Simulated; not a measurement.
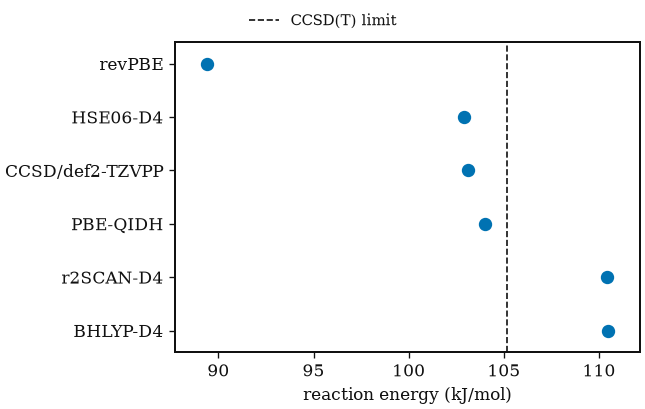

Electronic reaction energy of BSiH₄O₂Cl (OB(Cl)O[SiH3]) + H₂ ([H][H]) → BH₂OCl (OBCl) + SiH₄O (O[SiH3]) (SMILES in brackets) at several levels (functionals in def2-TZVPP unless a basis is named), isolated molecules at PBE0-D4 triple-zeta geometries, minima by their frequencies, no zero-point or thermal terms. The line is frozen-core CCSD(T) at the basis limit (MP2 extrapolated from triple and quadruple zeta, plus CCSD(T) less MP2 in a smaller set). PBE-QIDH holds a correlation term that converges slowly with the basis, so part of the distance to the limit is basis error. No dispersion term is added to revPBE and PBE-QIDH. The distance of CCSD/def2-TZVPP to the limit includes basis error.

### Which level comes closest to the line (CCSD(T) limit), and which misses most?

Closest PBE-QIDH (104.0 kJ/mol), against 105.2 kJ/mol; farthest revPBE (89.4 kJ/mol).

### Give the values.

```csv
level,kJ/mol,less CCSD(T) limit
revPBE,89.4,−15.8
HSE06-D4,102.9,−2.3
CCSD/def2-TZVPP,103.1,−2.1
PBE-QIDH,104.0,−1.2
r2SCAN-D4,110.4,5.3
BHLYP-D4,110.5,5.3
CCSD(T) limit,105.2,0.0
```

Known limits of this run: one conformer of each flexible molecule.
